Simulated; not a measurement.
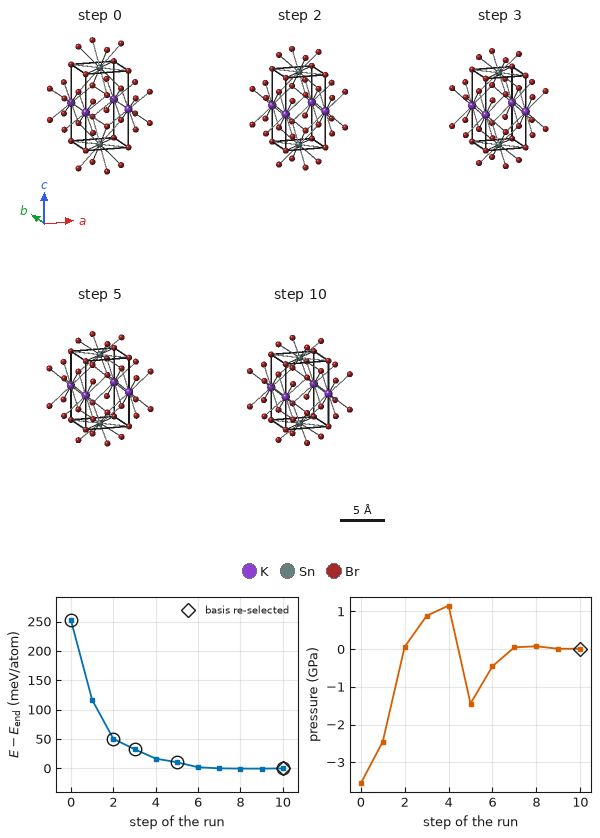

Frames of a relaxation of solid KSnBr5 (built on the SiSnPd5-123 type type), marked on the history of the run. The picture is a ball-and-stick view of the cell of the calculation, seen slightly off an axis.

These are results of DFT, PBEsol, plane waves, PAW, not measurements.

Input
```yaml
crystal:
  lattice:
    - [5.24074603, 0.0, 0.0]
    - [0.0, 5.24074603, 0.0]
    - [0.0, 0.0, 9.13139771]
  atoms:
    - { symbol: K, position: [0.0, 0.0, 0.5] }
    - { symbol: Sn, position: [0.5, 0.5, 0.0] }
    - { symbol: Br, position: [0.0, 0.0, 0.0] }
    - { symbol: Br, position: [0.5, 0.0, 0.70478515] }
    - { symbol: Br, position: [0.0, 0.5, 0.70478515] }
    - { symbol: Br, position: [0.5, 0.0, 0.29521485] }
    - { symbol: Br, position: [0.0, 0.5, 0.29521485] }
kpoints:
  mp_grid: { grid: [4, 4, 2] }
hamiltonian:
  xc: pbesol
scf:
  occupations: { method: fermi_dirac, width: 0.03 }
relax:
  f_tol: 0.01
  cell: {}
  max_steps: 120
```

Command:
```bash
dft run input.yaml --threads 4 --pin off --max-ram 4608MiB --backend cpu --events-out ev --progress --plain --runs-dir out
```

**What happens along the run?**

The energy falls by 252 meV per atom in 9 accepted moves (10 points after the start). The largest force component goes from 0.64 to 0.00068 eV/Å. Pressure: −3.56 GPa at the start and 0.01 GPa at the end. The SCF was repeated once at an unchanged geometry on a basis and grid sized afresh for the cell, which shifted the energy by 0.4 meV per atom at most. The largest moves relative to the cell, 0.52 Å, are those of Br4, Br5, Br6 and Br7. Br4 goes along +c. K and Sn stay in place. The drawn cell changes as follows: a = b 5.241 → 5.245 Å (+0.1 %), c 9.131 → 7.818 Å (−14.4 %); the volume changes by −14.3 %. Some distances before and after: K1–Br3 4.566 → 3.909 Å, Sn2–Br4 3.759 → 3.176 Å, Br3–Br4 3.759 → 3.176 Å, K1–Br4 3.219 → 3.371 Å. Bond angles that change, for instance: K1–Br4–K1 109.0° → 102.2°. The space group stays P4/mmm (No. 123). Energy changes below include the shifts from bases selected anew. From step 0 to 2: Br atoms move most (0.36 Å), volume −18.0 %, energy −201 meV per atom. From step 2 to 3: Br atoms move most (0.15 Å), volume +0.5 %, energy −17.6 meV per atom. From step 3 to 5: Br atoms move most (0.09 Å), volume +11.8 %, energy −22.2 meV per atom. From step 5 to 10: Br atoms move most (0.03 Å), volume −6.9 %, energy −10.5 meV per atom.

```tsv
step	E − E(0), meV/atom	largest force component, eV/Å	pressure, GPa	volume, Å³/atom	note
0	0.00	0.6412	-3.56	35.828	
1	-135.32	0.5288	-2.46	32.146	
2	-201.49	0.2288	0.06	29.384	
3	-219.12	0.0847	0.88	29.522	
4	-235.16	0.3359	1.15	30.767	
5	-241.34	0.1345	-1.44	32.996	
6	-249.89	0.0043	-0.45	31.605	
7	-251.74	0.0320	0.05	30.841	
8	-252.15	0.0159	0.08	30.694	
9	-252.21	0.0004	0.01	30.720	
10	-251.83	0.0007	0.01	30.720	same geometry, new basis
```

Cost: the PBEsol relaxation behind this (7 atoms in its input) needed 16 s (wall time) on 4 threads of Arm Neoverse V2, with a peak memory of 0.63 GiB. The host was shared, so the time is rough. The program was a development build.
